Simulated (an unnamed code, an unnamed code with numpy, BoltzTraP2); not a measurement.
# ZrC (invented, zincblende type): band edges, effective masses and transport, part 3 of 3

Wanted: the gap, valleys, effective masses and constant-relaxation-time transport of ZrC (invented, zincblende type).

unnamed code; DFT PBE, scalar-relativistic, plane waves, PAW.

So far. Step 6 (Band mesh and path): On this path the gap is indirect, 0.48 eV, with the valence top at X and the conduction bottom between X and U. The least direct gap is 0.57 eV. Step 9 (Curvature at the band edges): The refined gap is 0.481 eV, 9 meV under the value on the ground-state mesh, which misses an extremum.

**10. Transport from the interpolated bands**

The bands are interpolated by star functions and summed on a fine mesh. With rigid bands and one relaxation time τ, the Seebeck coefficient is free of τ and the conductivities scale with it.

This step: DFT PBE, scalar-relativistic, plane waves, PAW (unnamed code with numpy post-processing).

Numbers from this step:

- hole density-of-states mass at 300 K: 9.21 m_e, all valleys
- electron density-of-states mass at 300 K: 7.81 m_e, all valleys; rough where light
- gap used: 0.4806 eV

Rigid bands, constant relaxation time; rows that the mesh does not resolve are left out; x, y and z agree. Transport, by row, the first 40 of 48 rows:

| T (K) | doping (cm^-3, + holes) | mu - E_VBM (eV) | S x (uV/K) | sigma/tau x (1/(Ω m s)) | kappa_e/tau x (W/(m K s)) | S² sigma/tau x (W/(m K² s)) | R_H, B along z (cm³/C) | Lorenz number (1e-8 V²/K²) | conductivity mass (m_e) | minority/majority carriers | mean S with tau ~ 1/DOS (uV/K) |
| --- | --- | --- | --- | --- | --- | --- | --- | --- | --- | --- | --- |
| 300 | -1.00e21 | 0.5159 | -137.5 | 4.41e19 | 2.19e14 | 8.34e11 | -0.00428 | 1.65 | 0.639 | 1.50e-9 | -134.6 |
| 300 | -3.00e20 | 0.4706 | -237.4 | 1.38e19 | 6.16e13 | 7.78e11 | -0.0148 | 1.49 | 0.612 | 2.90e-8 | -231.6 |
| 300 | -1.00e20 | 0.4384 | -330.8 | 4.68e18 | 2.02e13 | 5.12e11 | -0.0448 | 1.44 | 0.602 | 3.00e-7 | -322.9 |
| 300 | -3.00e19 | 0.406 | -434.1 | 1.41e18 | 6.02e12 | 2.66e11 | -0.15 | 1.42 | 0.599 | 3.50e-6 | -425.3 |
| 300 | -1.00e19 | 0.3773 | -528.6 | 4.72e17 | 2.01e12 | 1.32e11 | -0.449 | 1.42 | 0.598 | 3.20e-5 | -519.5 |
| 300 | -3.00e18 | 0.346 | -631.9 | 1.42e17 | 6.34e11 | 5.66e10 | -1.5 | 1.49 | 0.597 | 3.60e-4 | -622.8 |
| 300 | -1.00e18 | 0.3177 | -723.2 | 4.74e16 | 3.01e11 | 2.48e10 | -4.46 | 2.12 | 0.596 | 0.0032 | -714.8 |
| 300 | -1.00e17 | 0.264 | -704.6 | 6.60e15 | 7.47e11 | 3.28e9 | -27 | 37.7 | - | 0.2 | -740.5 |
| 300 | 1.00e17 | 0.223 | 414.7 | 4.44e15 | 1.09e12 | 7.64e8 | 7.16 | 81.5 | - | 0.2 | 298.8 |
| 300 | 1.00e18 | 0.1693 | 772.9 | 2.59e16 | 3.05e11 | 1.55e10 | 4.7 | 3.92 | 1.09 | 0.0032 | 761.9 |
| 300 | 3.00e18 | 0.1409 | 688.9 | 7.71e16 | 4.24e11 | 3.66e10 | 1.6 | 1.83 | 1.1 | 3.60e-4 | 681.1 |
| 300 | 1.00e19 | 0.1098 | 586.5 | 2.57e17 | 1.23e12 | 8.83e10 | 0.482 | 1.59 | 1.1 | 3.20e-5 | 579.3 |
| 300 | 3.00e19 | 0.0811 | 492.1 | 7.70e17 | 3.63e12 | 1.86e11 | 0.16 | 1.57 | 1.1 | 3.60e-6 | 485.6 |
| 300 | 1.00e20 | 0.0492 | 388.8 | 2.57e18 | 1.21e13 | 3.88e11 | 0.0481 | 1.57 | 1.1 | 3.10e-7 | 384.6 |
| 300 | 3.00e20 | 0.0185 | 295.2 | 7.71e18 | 3.64e13 | 6.72e11 | 0.0159 | 1.57 | 1.1 | 3.10e-8 | 296.7 |
| 300 | 1.00e21 | -0.0211 | 193.1 | 2.60e19 | 1.25e14 | 9.71e11 | 0.00473 | 1.61 | 1.08 | 2.00e-9 | 206.7 |
| 600 | -1.00e21 | 0.487 | -191.8 | 4.08e19 | 3.58e14 | 1.50e12 | -0.00412 | 1.46 | 0.69 | 1.40e-4 | -193.9 |
| 600 | -3.00e20 | 0.4116 | -293.3 | 1.26e19 | 1.16e14 | 1.08e12 | -0.0139 | 1.54 | 0.672 | 0.002 | -293.9 |
| 600 | -1.00e20 | 0.3521 | -373.9 | 4.35e18 | 7.71e13 | 6.08e11 | -0.0402 | 2.95 | 0.66 | 0.018 | -376 |
| 600 | -3.00e19 | 0.2964 | -370.6 | 1.66e18 | 1.27e14 | 2.27e11 | -0.0909 | 12.8 | - | 0.16 | -386.1 |
| 600 | -1.00e19 | 0.2661 | -241.2 | 1.12e18 | 1.78e14 | 6.50e10 | -0.0921 | 26.6 | - | 0.5 | -276.5 |
| 600 | -3.00e18 | 0.2535 | -144.8 | 1.01e18 | 1.95e14 | 2.12e10 | -0.0708 | 32.2 | - | 0.81 | -188.3 |
| 600 | -1.00e18 | 0.2498 | -112.6 | 9.93e17 | 1.99e14 | 1.26e10 | -0.0619 | 33.4 | - | 0.93 | -157.9 |
| 600 | -1.00e17 | 0.2482 | -97.6 | 9.86e17 | 2.00e14 | 9.39e9 | -0.0575 | 33.8 | - | 0.99 | -143.6 |
| 600 | 1.00e17 | 0.2478 | -94.2 | 9.84e17 | 2.00e14 | 8.74e9 | -0.0565 | 33.9 | - | 0.99 | -140.4 |
| 600 | 1.00e18 | 0.2461 | -79 | 9.78e17 | 2.02e14 | 6.10e9 | -0.0519 | 34.3 | - | 0.93 | -125.7 |
| 600 | 3.00e18 | 0.2424 | -44.4 | 9.69e17 | 2.03e14 | 1.91e9 | -0.0412 | 35 | - | 0.81 | -92.1 |
| 600 | 1.00e19 | 0.2298 | 75.4 | 9.73e17 | 2.03e14 | 5.53e9 | -0.00247 | 34.7 | - | 0.5 | 28.3 |
| 600 | 3.00e19 | 0.1997 | 304.3 | 1.22e18 | 1.64e14 | 1.13e11 | 0.0589 | 22.4 | - | 0.16 | 278 |
| 600 | 1.00e20 | 0.1443 | 404.1 | 2.93e18 | 8.80e13 | 4.78e11 | 0.0421 | 5.01 | 0.981 | 0.019 | 408.7 |
| 600 | 3.00e20 | 0.0859 | 338.9 | 8.45e18 | 9.16e13 | 9.71e11 | 0.0155 | 1.81 | 1 | 0.002 | 349.6 |
| 600 | 1.00e21 | 0.0143 | 236.9 | 2.85e19 | 2.51e14 | 1.60e12 | 0.00469 | 1.47 | 0.99 | 1.50e-4 | 248.7 |
| 900 | -1.00e21 | 0.4465 | -216.5 | 3.90e19 | 6.49e14 | 1.83e12 | -0.00395 | 1.85 | 0.729 | 0.0082 | -225.6 |
| 900 | -3.00e20 | 0.3471 | -262.9 | 1.38e19 | 7.31e14 | 9.51e11 | -0.0103 | 5.9 | - | 0.09 | -276.5 |
| 900 | -1.00e20 | 0.2891 | -184.1 | 8.20e18 | 1.08e15 | 2.78e11 | -0.0117 | 14.7 | - | 0.38 | -210 |
| 900 | -3.00e19 | 0.2629 | -94.7 | 7.14e18 | 1.23e15 | 6.40e10 | -0.00783 | 19.1 | - | 0.74 | -126.5 |
| 900 | -1.00e19 | 0.2551 | -62.4 | 6.98e18 | 1.25e15 | 2.71e10 | -0.00603 | 20 | - | 0.91 | -95.2 |
| 900 | -3.00e18 | 0.2524 | -50.6 | 6.93e18 | 1.26e15 | 1.77e10 | -0.00535 | 20.2 | - | 0.97 | -83.6 |
| 900 | -1.00e18 | 0.2516 | -47.2 | 6.92e18 | 1.26e15 | 1.54e10 | -0.00515 | 20.3 | - | 0.99 | -80.3 |
| 900 | -1.00e17 | 0.2512 | -45.6 | 6.92e18 | 1.26e15 | 1.44e10 | -0.00506 | 20.3 | - | 1 | -78.7 |

Mean of the diagonal. Table of Seebeck coefficient by p-type doping:

| p-type doping (cm^-3) | 300 K (μV/K) | 600 K (μV/K) | 900 K (μV/K) |
| --- | --- | --- | --- |
| 1.0e17 | 415 | -94.2 | -45.3 |
| 1.0e18 | 773 | -79 | -43.8 |
| 3.0e18 | 689 | -44.4 | -40.3 |
| 1.0e19 | 586 | 75.4 | -28.3 |
| 3.0e19 | 492 | 304 | 6.5 |
| 1.0e20 | 389 | 404 | 118 |
| 3.0e20 | 295 | 339 | 262 |
| 1.0e21 | 193 | 237 | 250 |

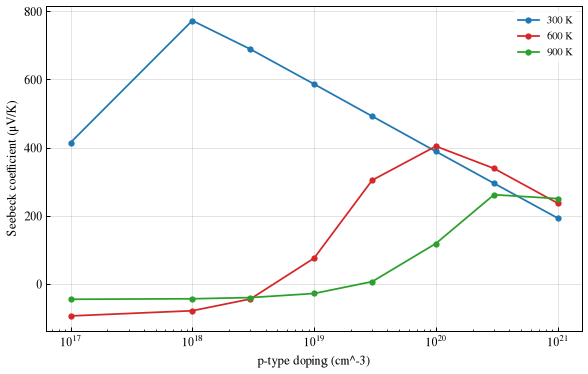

Seebeck coefficient against p-type doping.

The density of states has structure finer than the step of the table below, so its rows give means over 0.2 eV, whole bins alone (the curve runs from -1.5 to 1.98 eV). Peaks (eV: height): -0.04: 2.35, 0.62: 1.21.

Table of density of states by energy, zero at the valence-band maximum; means over each step:

| energy (eV) | density of states (states/eV/cell) |
| --- | --- |
| -1.4 | 2.30 |
| -1.2 | 1.84 |
| -1.0 | 1.53 |
| -0.8 | 1.30 |
| -0.6 | 1.14 |
| -0.4 | 0.997 |
| -0.2 | 0.962 |
| 0.0 | 0.624 |
| 0.2 | 0 |
| 0.4 | 0.0569 |
| 0.6 | 0.957 |
| 0.8 | 0.761 |
| 1.0 | 0.713 |
| 1.2 | 0.709 |
| 1.4 | 0.719 |
| 1.6 | 0.736 |
| 1.8 | 0.768 |

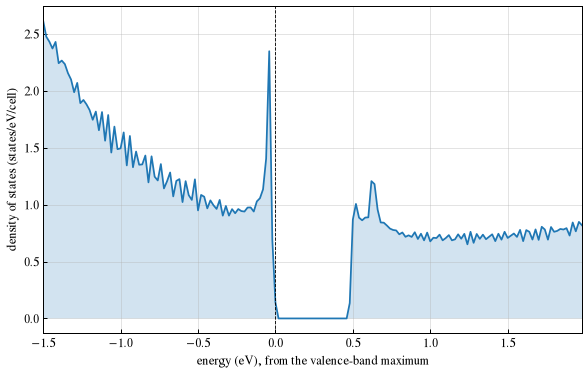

Density of states against energy.

The hot, lightly doped rows show conduction by both carriers. Its onset is set by the gap, which a semilocal level does not get right.

Settings: bands on 22×22×22 points, 2036 star functions (5 a point), sums on 120×120×120; no shift of the gap.

The thermal density-of-states mass of electrons, 7.8 mₑ, agrees with 7.8 mₑ from the curvature and the valley count.

**11. The same bands in BoltzTraP2**

BoltzTraP2 reads the same dense bands, as an independent check.

This step: DFT PBE, scalar-relativistic, plane waves, PAW; rigid bands, constant relaxation time (BoltzTraP2 26.3.1).

On the command line:

```
> btp2 -vv -n 2 interpolate -m 5 -e -0.1 -E 0.1 boltztrap.boltztrap
> btp2 -vv -n 2 integrate interpolation.bt2 300:801:250
```

Numbers of over 12 decimals in the logs are rounded to 6 here.

Log:

```text
[... loader messages cut ...]
INFO    │ successfully loaded a VASP calculation
INFO    │ Fermi energy: 0.402281
INFO    │ Number of independent second-order linear response tensors: 1
INFO    │ Nvalence (before BANDANA) = 16.0
INFO    │ BANDANA output
INFO    │ 5 0.259641 0.312074 True
INFO    │ 6 0.309466 0.393438 True
INFO    │ 7 0.309466 0.393438 True
INFO    │ 8 0.411126 0.528464 True
INFO    │ 9 0.486276 0.556871 True
INFO    │ Nvalence (after BANDANA chops off low and high lying bands) = 6.0
INFO    │ there are 328 irreducible k points in the input
INFO    │ 1640 irreducible k points have been requested
INFO    │ 48 unique rotations
INFO    │ 78720 total k points in the sphere
INFO    │ 1921 irreducible k points have been generated
INFO    │ the interpolation took 0.845 s
INFO    │ about to save the results to <dir>
INFO    │ saving the results took 0.0948 s
INFO    │ successfully loaded a BT2 calculation
INFO    │ Fermi energy: 0.402281
INFO    │ sucessfully loaded interpolation.bt2
INFO    │ rebuilding the bands took 0.871 s
INFO    │ computing the DOS took 0.483 s
INFO    │ smoothing the DOS took 0.000584 s
INFO    │ Temperatures: [300. 550. 800.]
INFO    │ Fermi level from DFT: 0.402281
INFO    │ Refined Fermi level: 0.402112
INFO    │ Intrinsic chemical potential for each T: [0.40211243 0.40211243 0.40263335]
INFO    │ Chemical potentials: [0.2831473  0.28362221 0.28409712 0.28457203 0.28504695 0.28552186
INFO    │  ...
INFO    │ computing the FD moments took 0.131 s
INFO    │ trace output file: interpolation.trace
INFO    │ conductivity/seebeck output file: interpolation.condtens
INFO    │ Hall coefficient output file: interpolation.halltens
INFO    │ JSON output file: interpolation.btj
```

The job ended after 5.6 s (2 threads of Arm Neoverse V2, shared host; peak memory 0.54 GiB; 6.5 s of CPU time).

Resolved: 1.6 or more steps of the interpolation mesh to the thermal or Fermi wavevector, and some 400 points in the thermal shell; interpolated between the rows of .condtens and .halltens to the stated doping; x, y and z agree. Transport, by row:

| T (K) | doping (cm^-3, + holes) | mu - E_VBM (eV) | S x (uV/K) | sigma/tau x (1/(Ω m s)) | kappa_e/tau x (W/(m K s)) | R_H xyz, B along z (cm³/C) | resolved by the mesh |
| --- | --- | --- | --- | --- | --- | --- | --- |
| 300 | -1.00e21 | 0.5164 | -137.4 | 4.45e19 | 2.20e14 | -0.00423 | no |
| 300 | -3.00e20 | 0.471 | -236.8 | 1.40e19 | 6.26e13 | -0.0145 | yes |
| 300 | -1.00e20 | 0.4388 | -329.8 | 4.73e18 | 2.06e13 | -0.0438 | yes |
| 300 | -3.00e19 | 0.4063 | -432.8 | 1.43e18 | 6.17e12 | -0.146 | yes |
| 300 | -1.00e19 | 0.3776 | -527.3 | 4.77e17 | 2.06e12 | -0.439 | yes |
| 300 | -1.00e18 | 0.318 | -721.6 | 4.80e16 | 3.06e11 | -4.35 | yes |
| 300 | 1.00e18 | 0.1694 | 769.9 | 2.60e16 | 3.11e11 | 4.66 | yes |
| 300 | 1.00e19 | 0.1098 | 584.9 | 2.58e17 | 1.25e12 | 0.479 | yes |
| 300 | 3.00e19 | 0.0812 | 490.5 | 7.73e17 | 3.70e12 | 0.16 | yes |
| 300 | 1.00e20 | 0.0492 | 387.3 | 2.58e18 | 1.23e13 | 0.0478 | yes |
| 300 | 3.00e20 | 0.0184 | 294 | 7.74e18 | 3.70e13 | 0.0159 | yes |
| 300 | 1.00e21 | -0.0214 | 192.6 | 2.61e19 | 1.27e14 | 0.00473 | yes |
| 550 | -1.00e21 | 0.4932 | -184.7 | 4.16e19 | 3.37e14 | -0.00411 | yes |
| 550 | -3.00e20 | 0.4228 | -286.9 | 1.28e19 | 1.02e14 | -0.0139 | yes |
| 550 | -1.00e20 | 0.3674 | -376 | 4.36e18 | 4.80e13 | -0.0413 | yes |
| 550 | -3.00e19 | 0.3122 | -427.8 | 1.45e18 | 5.87e13 | -0.117 | yes |
| 550 | -1.00e19 | 0.2753 | -336.3 | 7.75e17 | 9.58e13 | -0.167 | yes |
| 550 | -1.00e18 | 0.2503 | -139.4 | 6.02e17 | 1.21e14 | -0.114 | no |
| 550 | 1.00e18 | 0.2446 | -80.2 | 5.84e17 | 1.24e14 | -0.0875 | no |
| 550 | 1.00e19 | 0.2198 | 186 | 6.15e17 | 1.18e14 | 0.043 | yes |
| 550 | 3.00e19 | 0.1829 | 409.9 | 9.85e17 | 7.84e13 | 0.101 | yes |
| 550 | 1.00e20 | 0.128 | 418.3 | 2.82e18 | 4.62e13 | 0.0452 | yes |
| 550 | 3.00e20 | 0.0737 | 335.4 | 8.35e18 | 7.26e13 | 0.0156 | yes |
| 550 | 1.00e21 | 0.0073 | 231.4 | 2.82e19 | 2.28e14 | 0.0047 | yes |
| 800 | -1.00e21 | 0.4609 | -211.3 | 3.95e19 | 4.99e14 | -0.00402 | yes |
| 800 | -3.00e20 | 0.3674 | -289.6 | 1.28e19 | 3.66e14 | -0.0123 | yes |
| 800 | -1.00e20 | 0.3033 | -259.5 | 6.03e18 | 5.76e14 | -0.0207 | yes |
| 800 | -3.00e19 | 0.2677 | -145.5 | 4.52e18 | 7.38e14 | -0.0166 | yes |
| 800 | -1.00e19 | 0.2565 | -90.7 | 4.29e18 | 7.73e14 | -0.0124 | no |
| 800 | -1.00e18 | 0.2508 | -60.7 | 4.23e18 | 7.83e14 | -0.00986 | no |
| 800 | 1.00e18 | 0.2497 | -54.5 | 4.22e18 | 7.85e14 | -0.0093 | no |
| 800 | 1.00e19 | 0.2445 | -26.5 | 4.18e18 | 7.93e14 | -0.00682 | no |
| 800 | 3.00e19 | 0.2321 | 42.1 | 4.18e18 | 7.92e14 | -4.71e-4 | yes |
| 800 | 1.00e20 | 0.1973 | 206.4 | 4.90e18 | 6.89e14 | 0.0129 | yes |
| 800 | 3.00e20 | 0.1341 | 309.2 | 9.50e18 | 4.24e14 | 0.0128 | yes |
| 800 | 1.00e21 | 0.0435 | 249.7 | 2.95e19 | 4.20e14 | 0.00461 | yes |

Where its mesh resolves the carriers it lies within 4 µV/K of the own sums, in the mean over directions.

**12. Transport again, with the gap or the interpolation changed**

Another number of star functions tests whether the interpolation has settled.

This step: DFT PBE, scalar-relativistic, plane waves, PAW (unnamed code with numpy post-processing).

This step gave:

* hole density-of-states mass at 300 K: 9.2 m_e, all valleys

Mean of the diagonal. Table of Seebeck coefficient by n-type doping:

| n-type doping (cm^-3) | 300 K (μV/K) | 600 K (μV/K) | 900 K (μV/K) |
| --- | --- | --- | --- |
| 1.0e17 | -704 | -97.4 | -45.5 |
| 1.0e18 | -723 | -112 | -47 |
| 3.0e18 | -632 | -145 | -50.4 |
| 1.0e19 | -528 | -241 | -62.2 |
| 3.0e19 | -434 | -370 | -94.5 |
| 1.0e20 | -331 | -374 | -184 |
| 3.0e20 | -237 | -293 | -263 |
| 1.0e21 | -138 | -192 | -216 |

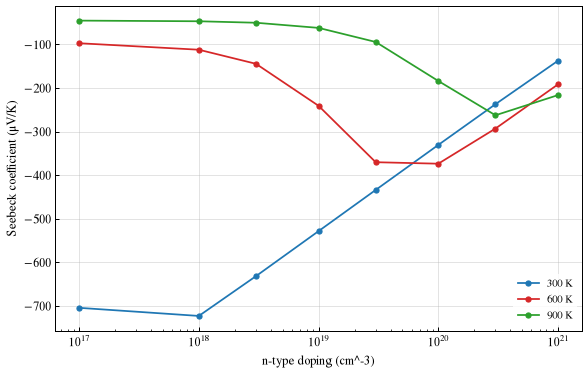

Seebeck coefficient against n-type doping.

Mean of the diagonal. Table of Seebeck coefficient by p-type doping:

| p-type doping (cm^-3) | 300 K (μV/K) | 600 K (μV/K) | 900 K (μV/K) |
| --- | --- | --- | --- |
| 1.0e17 | 415 | -94 | -45.1 |
| 1.0e18 | 773 | -78.7 | -43.6 |
| 3.0e18 | 689 | -44.2 | -40.1 |
| 1.0e19 | 586 | 75.6 | -28.1 |
| 3.0e19 | 492 | 304 | 6.7 |
| 1.0e20 | 389 | 404 | 118 |
| 3.0e20 | 295 | 339 | 262 |
| 1.0e21 | 193 | 237 | 250 |

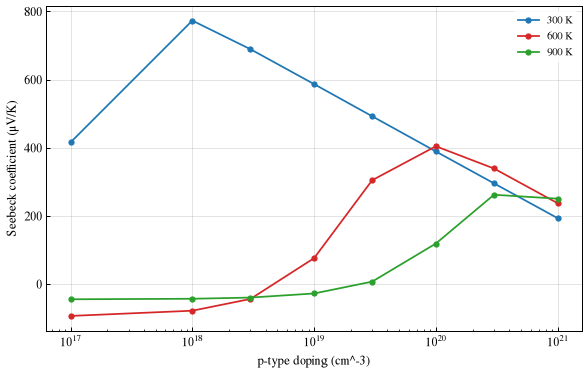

Seebeck coefficient, plotted against p-type doping.

The hot, lightly doped rows show conduction by both carriers. Its onset is set by the gap, which a semilocal level does not get right.

Settings: bands on 22×22×22 points, 857 star functions (2 a point), sums on 96×96×96; no shift of the gap.

For p-type 1e18 cm⁻³ at 900 K the Seebeck coefficient goes from -44 to -44 µV/K.

**13. Results**

```json
{
  "gap": "0.481 eV, indirect",
  "valence-band maximum": "X",
  "conduction-band minimum": "k = (0.09, -0.56, -0.35)",
  "electron masses (mₑ)": "0.2, 0.365, 11.4",
  "electron valleys": "24",
  "hole valleys": "3",
  "hole masses along [100], from the top branch down (mₑ)": "0.574, 0.574",
  "hole masses along [111], from the top branch down (mₑ)": "0.984, 0.821",
  "Seebeck coefficient at 300 K, n-type 1e19 cm⁻³ (x, y, z)": "-529, -529, -529 µV/K",
  "Seebeck coefficient at 300 K, p-type 1e19 cm⁻³ (x, y, z)": "586, 586, 586 µV/K"
}
```

What this shows: ZrC (invented, zincblende type) has an indirect gap of 0.48 eV at this level, from X to k = (0.09, -0.56, -0.35), with conductivity masses of 0.38 mₑ (from the curvature) for electrons and 1.1 mₑ (thermal average) for holes. The thermal electron mass at 300 K is 0.60 mₑ, far from the curvature value, so the band is not a simple parabola over kT or further valleys take part. The conduction valley is strongly anisotropic: its heaviest mass is 57 times its lightest. A second conduction valley lies only 0.126 eV higher and fills at high doping or temperature. The valence top is 2-fold degenerate, so holes have several branches whose masses depend on direction. At 1e20 cm⁻³ and 300 K the power factor over τ is larger for electrons, by a factor of 1.3; equal relaxation times are assumed, which favours heavy bands. At low doping and high temperature, carriers excited across this gap cut the Seebeck coefficient and raise the Lorenz number. BoltzTraP2 and the finer own interpolation differ by 1 µV/K in the median over 11 shared points, 3 at most. Semilocal functionals usually give gaps that are too small, and light masses that are too light along with them. Spin–orbit coupling is left out, which can shift and split bands of the heavier elements. The structure was built on a prototype and is not known to exist; its stability against other structures was not tested.

[Launcher and loader lines and one remark on files are left out of these logs.]

[Logs are printed without paths, hosts, clocks, repeated set-up lines and the standing remarks that a program may print on its own settings, such as how far it seeks lower states.]

[Hosts, paths, dates, database ids (printed as entryN), source tags and the programs' standing remarks are cut or masked in the printed files.]
